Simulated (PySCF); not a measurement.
# TiH$_{4}$O$_{4}$ (charge +1): geometry relaxation

System: TiH$_{4}$O$_{4}$, charge +1, multiplicity 2.
Method: PBE0-D3(BJ)/def2-SVP geometry optimisation, gas phase (PySCF 2.14.0).

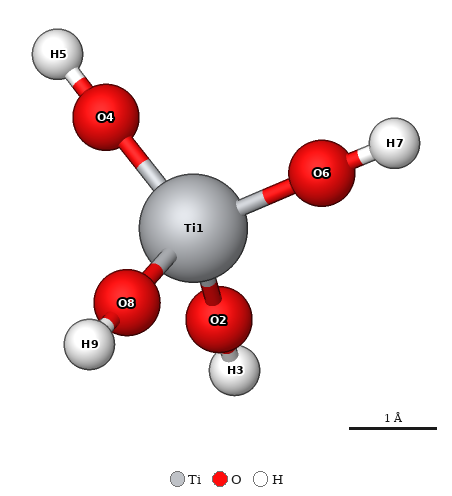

The starting structure (ball-and-stick view, seen at an oblique angle; atoms are numbered from 1 in the order of the input). Sticks mark near contacts. Bond lengths as drawn: H–O 0.97 Å and O–Ti 1.72 Å.

## Input
```
{"job": {"xc": "PBE0", "basis": "def2-SVP", "d3": "d3bj", "grid": 1, "kind": "geom"}, "charge": 1, "multiplicity": 2}
Ti     0.008652     0.000070    -0.009870
O     -0.226830     0.125115     1.688147
H     -0.363382     0.208724     2.640120
O      1.683908     0.139827    -0.369370
H      2.621089     0.225062    -0.584378
O     -0.854913     1.258404    -0.801652
H     -1.347898     1.966367    -1.235396
O     -0.572226    -1.521338    -0.560804
H     -0.894222    -2.378327    -0.867466
```

The first line tells a small driver script what to run in PySCF; the rest is the geometry in Å.

Run as:
```bash
OMP_NUM_THREADS=1 python <driver script> task.json out
```

## Log
```
step   0  E = -1151.73359734  max force = 0.031724
step   1  E = -1151.73819044  max force = 0.030981
step   2  E = -1151.74394033  max force = 0.032806
step   3  E = -1151.70345875  max force = 0.234650
step   4  E = -1151.74201666  max force = 0.077267
step   5  E = -1151.74846268  max force = 0.016444
step   6  E = -1151.74999485  max force = 0.011152
step   7  E = -1151.75163017  max force = 0.011491
step   8  E = -1151.75302948  max force = 0.006725
step   9  E = -1151.75358004  max force = 0.009449
step  10  E = -1151.75408650  max force = 0.003193
step  11  E = -1151.75544840  max force = 0.012381
step  12  E = -1151.75411474  max force = 0.026329
step  13  E = -1151.75757794  max force = 0.006737
step  14  E = -1151.75939415  max force = 0.005117
step  15  E = -1151.75829037  max force = 0.016585
step  16  E = -1151.76021181  max force = 0.002153
step  17  E = -1151.76027414  max force = 0.001209
step  18  E = -1151.76030624  max force = 0.000536
step  19  E = -1151.76031530  max force = 0.000195
optimisation converged
```

## Trajectory as extended XYZ (Å, eV, eV/Å), 11 of the 20 frames kept, from step=0 to step=19
```
9
Properties=species:S:1:pos:R:3:forces:R:3 step=0 energy=-31340.26751
Ti    0.0086    0.0001   -0.0099    0.0736   0.0504   0.1053
O    -0.2268    0.1251    1.6882   -0.1832   0.2495   1.5909
H    -0.3634    0.2087    2.6401   -0.0247   0.0204   0.2270
O     1.6839    0.1398   -0.3694    1.6313   0.0190  -0.2826
H     2.6211    0.2251   -0.5844    0.2319   0.0180  -0.0457
O    -0.8549    1.2584   -0.8016   -0.9846   1.1912  -0.7294
H    -1.3479    1.9664   -1.2354   -0.1211   0.1647  -0.1062
O    -0.5722   -1.5213   -0.5608   -0.5414  -1.5008  -0.6788
H    -0.8942   -2.3783   -0.8675   -0.0819  -0.2124  -0.0804
9
Properties=species:S:1:pos:R:3:forces:R:3 step=2 energy=-31340.54896
Ti    0.0247    0.0209    0.0207    1.1322   0.6778   1.6870
O    -0.2153    0.1909    1.7346   -0.0097  -0.2056  -0.8433
H    -0.3206    0.3028    2.6915    0.0575  -0.0095  -0.1389
O     1.7437    0.1064   -0.3568   -0.5923  -0.0162  -0.1126
H     2.6943    0.1746   -0.5373   -0.0966   0.0032   0.0750
O    -0.9479    1.2748   -0.8113   -0.1558  -0.0492  -0.3410
H    -1.4705    1.9782   -1.2303   -0.0083   0.0287   0.0125
O    -0.5744   -1.5521   -0.6360   -0.2901  -0.3380  -0.3489
H    -0.8946   -2.4123   -0.9559   -0.0370  -0.0911   0.0102
9
Properties=species:S:1:pos:R:3:forces:R:3 step=4 energy=-31340.49661
Ti    0.0819    0.0610    0.1083    0.1242  -0.0611  -3.3098
O    -0.1875    0.1822    1.7089   -0.6624   0.2397   3.9732
H    -0.2893    0.2774    2.6653    0.0413   0.0239   0.1199
O     1.7133    0.1205   -0.3335    1.3916   0.1384  -0.3058
H     2.6627    0.1839   -0.5191   -0.1246   0.0125   0.0965
O    -0.9414    1.2156   -0.8195   -0.4367   0.2635  -0.3907
H    -1.4848    1.8869   -1.2725    0.1174  -0.1825   0.1062
O    -0.5819   -1.4953   -0.6416   -0.4684  -0.6542  -0.3682
H    -0.9344   -2.3445   -0.9761    0.0175   0.2198   0.0787
9
Properties=species:S:1:pos:R:3:forces:R:3 step=6 energy=-31340.71371
Ti    0.1049    0.0526    0.0872    0.5735   0.2242   0.3631
O    -0.1707    0.1806    1.7668   -0.1403  -0.0438   0.3465
H    -0.2531    0.2833    2.7257    0.0588   0.0124  -0.0465
O     1.7629    0.1410   -0.3306    0.2140   0.0453  -0.1323
H     2.7144    0.2301   -0.4835   -0.0383   0.0192   0.0571
O    -0.9496    1.1574   -0.8437   -0.3093   0.1778  -0.3078
H    -1.5158    1.7942   -1.3116    0.0037  -0.0572  -0.0061
O    -0.6216   -1.4695   -0.6707   -0.2965  -0.4368  -0.2576
H    -1.0327   -2.2821   -1.0193   -0.0655   0.0589  -0.0163
9
Properties=species:S:1:pos:R:3:forces:R:3 step=8 energy=-31340.79629
Ti    0.1790    0.0512    0.1338    0.3391  -0.0044   0.3166
O    -0.1150    0.1643    1.8251   -0.0003  -0.0377  -0.3230
H    -0.1649    0.2741    2.7846    0.0407   0.0154   0.0128
O     1.8413    0.1862   -0.2972   -0.3458  -0.0270   0.0220
H     2.7920    0.3171   -0.4169    0.0069   0.0103   0.0333
O    -0.9562    1.0205   -0.8727   -0.0298   0.0822  -0.0254
H    -1.5844    1.5237   -1.4151   -0.0343  -0.0457  -0.0385
O    -0.6958   -1.3862   -0.7016    0.0940  -0.0728   0.0191
H    -1.2573   -2.0634   -1.1199   -0.0706   0.0798  -0.0168
9
Properties=species:S:1:pos:R:3:forces:R:3 step=10 energy=-31340.82505
Ti    0.1983    0.0294    0.1342    0.0675  -0.0105   0.1642
O    -0.0892    0.1565    1.8207    0.0024   0.0113  -0.0915
H    -0.0113    0.3015    2.7747    0.0035  -0.0055  -0.0171
O     1.8499    0.1998   -0.2979   -0.0866  -0.0215   0.0032
H     2.8041    0.3596   -0.3284   -0.0145  -0.0068  -0.0041
O    -0.9707    0.9720   -0.8855   -0.0209  -0.0882   0.0169
H    -1.6235    1.3685   -1.4839    0.0033   0.0242  -0.0295
O    -0.6959   -1.3867   -0.7188    0.0967   0.1412  -0.1231
H    -1.4267   -1.9083   -1.0924   -0.0514  -0.0442   0.0810
9
Properties=species:S:1:pos:R:3:forces:R:3 step=11 energy=-31340.86211
Ti    0.1749    0.0210    0.1042    0.5825   0.2355  -0.5294
O    -0.1048    0.1707    1.7734   -0.0715   0.0258   0.6367
H     0.0910    0.3360    2.7080   -0.0512  -0.0139  -0.0213
O     1.8317    0.1887   -0.3358   -0.1464  -0.0533   0.0862
H     2.7900    0.3383   -0.3171   -0.1332  -0.0163  -0.0269
O    -1.0112    0.9837   -0.8985   -0.1008  -0.0582   0.0660
H    -1.6032    1.4234   -1.5308    0.0276  -0.0350  -0.0724
O    -0.6660   -1.3972   -0.7667    0.0057  -0.0550  -0.2324
H    -1.4885   -1.9153   -0.7910   -0.1128  -0.0294   0.0936
9
Properties=species:S:1:pos:R:3:forces:R:3 step=13 energy=-31340.92005
Ti    0.1833    0.0630    0.1088    0.1794   0.1832  -0.2691
O    -0.1106    0.1684    1.7873   -0.0513  -0.0169   0.3464
H     0.0667    0.2952    2.7305   -0.0201   0.0026   0.0181
O     1.8178    0.1932   -0.3723    0.1647   0.0035  -0.0123
H     2.7781    0.3106   -0.4152   -0.0176  -0.0015  -0.0177
O    -1.0540    0.9747   -0.8939   -0.2309   0.0282   0.0845
H    -1.5180    1.3283   -1.6725    0.1099  -0.0686  -0.0574
O    -0.6638   -1.3512   -0.7761   -0.1533  -0.1975  -0.0547
H    -1.4891   -1.8222   -0.5461    0.0192   0.0670  -0.0377
9
Properties=species:S:1:pos:R:3:forces:R:3 step=15 energy=-31340.93944
Ti    0.1707    0.1232    0.1509   -0.1504  -0.3802   0.8528
O    -0.1432    0.1848    1.8426    0.0201   0.0334  -0.3080
H    -0.0161    0.2681    2.7994    0.0205  -0.0001  -0.0076
O     1.7746    0.2853   -0.4068    0.1661   0.0937  -0.1796
H     2.7314    0.3752   -0.5257    0.0310  -0.0006   0.0176
O    -1.1951    0.8999   -0.8507    0.1319   0.0223  -0.1683
H    -1.0045    0.9401   -1.8050   -0.2654   0.2119  -0.2547
O    -0.7164   -1.2823   -0.7532    0.0280   0.0293   0.0476
H    -1.5843   -1.6595   -0.5101    0.0182  -0.0099   0.0002
9
Properties=species:S:1:pos:R:3:forces:R:3 step=17 energy=-31340.99342
Ti    0.1832    0.0732    0.1489   -0.0417  -0.0599   0.0622
O    -0.1355    0.1811    1.8313    0.0165   0.0094  -0.0524
H     0.0050    0.2986    2.7825   -0.0037  -0.0006   0.0019
O     1.7952    0.2517   -0.3979    0.0062   0.0017  -0.0202
H     2.7555    0.3570   -0.4661    0.0074   0.0023   0.0051
O    -1.1442    0.9135   -0.8632   -0.0126   0.0015   0.0059
H    -1.1628    1.0877   -1.8224    0.0050   0.0077  -0.0189
O    -0.7071   -1.3198   -0.7496    0.0226   0.0394   0.0193
H    -1.5748   -1.7040   -0.5203    0.0003  -0.0013  -0.0030
9
Properties=species:S:1:pos:R:3:forces:R:3 step=19 energy=-31340.99454
Ti    0.1821    0.0586    0.1507    0.0062   0.0100   0.0039
O    -0.1371    0.1877    1.8294    0.0057  -0.0047  -0.0031
H    -0.0233    0.3146    2.7829   -0.0033   0.0011   0.0025
O     1.7937    0.2437   -0.4000   -0.0067  -0.0044  -0.0011
H     2.7542    0.3634   -0.4352    0.0020   0.0002   0.0010
O    -1.1379    0.9120   -0.8682   -0.0061   0.0034  -0.0033
H    -1.1374    1.0932   -1.8271    0.0027  -0.0054   0.0005
O    -0.7065   -1.3240   -0.7516   -0.0002  -0.0032   0.0052
H    -1.5751   -1.7140   -0.5369   -0.0003   0.0030  -0.0057
```

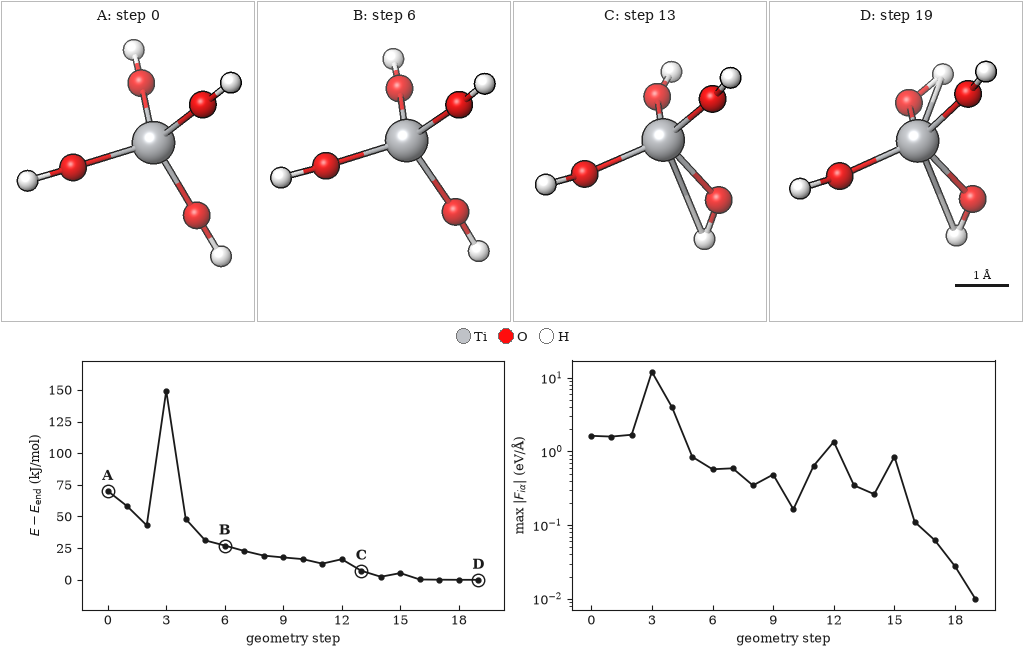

Frames of the relaxation (ball-and-stick view, seen at a tilt) above the curves, on which the letters mark them (steps are counted from 0).

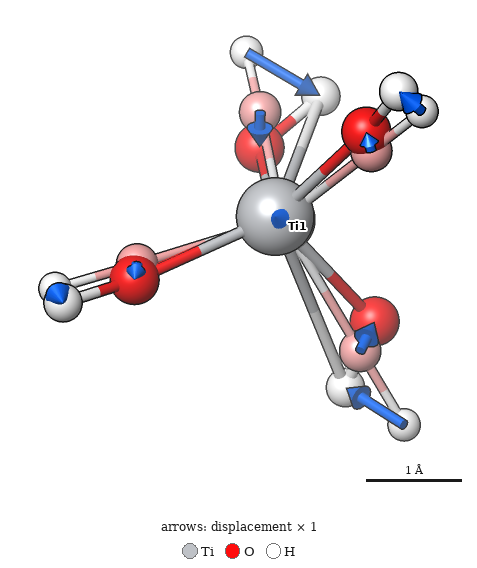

Start (faint) and end (solid) with the displacements as blue arrows, at true length (ball-and-stick view, seen at a tilt). The two geometries are laid on each other by the best rigid fit. The largest moves after the best rigid fit, 0.91 Å, are those of H7 and H9. Largest moves by element: H 0.91 Å, O 0.43 Å, Ti 0.24 Å. Distances before and after: Ti1–O6 1.719 → 1.873 Å, Ti1–H7 2.685 → 2.593 Å, O6–H7 0.966 → 0.976 Å, Ti1–O2 1.719 → 1.714 Å. Among the angles that change: Ti1–O8–H9 179.7° → 127.6°, Ti1–O6–H7 179.2° → 128.2°, O6–Ti1–O8 109.3° → 74.9°. Over 19 geometry steps the energy falls by 70.1 kJ/mol. The largest force component goes from 1.6 to 0.01 eV/Å. (Atoms are counted from 1 in the order of the input.)

## Key numbers

- outcome: converged
- total energy: −1151.760315 hartree
- ⟨S²⟩: 0.778
- point group: C2
- hardware: 1 CPU thread, shared host
- wall time: 2.4 min
- peak memory: 0.62 GiB

Hardware used: one thread of Intel Xeon 6975P-C. The machine was shared with other jobs.
